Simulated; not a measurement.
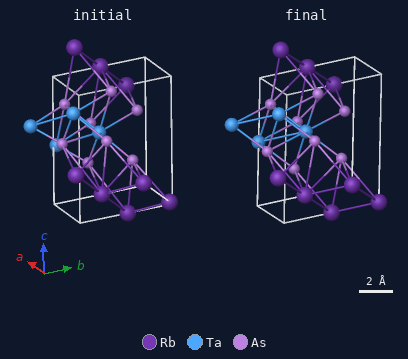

The structure of solid RbTaAs$_{2}$ (a generated structure, set up in P1) (coarse preliminary run) before (left) and after (right) a relaxation, at one scale.

A ball-and-stick model of the cell of the calculation, repeated 2 × 1 × 1 with one cell outlined, seen from a free direction.

Level of theory: DFT PBE, scalar-relativistic, plane waves, PAW. Settings: plane-wave cutoff 420 eV; k-point mesh 6 × 4 × 4; occupations gaussian; smearing width 0.2 eV; no spin polarisation; cell and atoms relaxed; force threshold 0.025 eV/Å; at most 60 steps.

**What changed between the two?**

The run was cut off at its time limit before the relaxation converged, so the last structure is only a point on the way. The energy falls by 279 meV per atom in 3 geometry steps. Largest force component: 5.6 eV/Å at the start, 0.096 eV/Å at the end. Pressure: 9.14 GPa at the start and −0.19 GPa at the end. The atom that moves furthest relative to the cell is a Ta atom (0.37 Å roughly along [3 0 1]). Largest moves by element: Ta 0.37 Å, As 0.36 Å, Rb 0.21 Å. The drawn cell changes as follows: a 3.327 → 3.322 Å (−0.1 %), b 6.401 → 6.507 Å (+1.7 %), c 8.393 → 8.473 Å (+1.0 %), α 90.2° → 88.1°, β 88.8° → 92.0°, γ 89.8° → 91.8°; the volume changes by +2.4 %. Near-neighbour distances that change, for instance: As–Ta 2.208 → 2.709 Å, As–Ta 2.353 → 2.764 Å, As–Ta 3.120 → 2.712 Å, As–Rb 3.919 → 3.528 Å. The space group stays P1 (No. 1). Cost: 6.4 min on 1 thread of Arm Neoverse V1, on a shared host, peak memory 0.68 GiB.
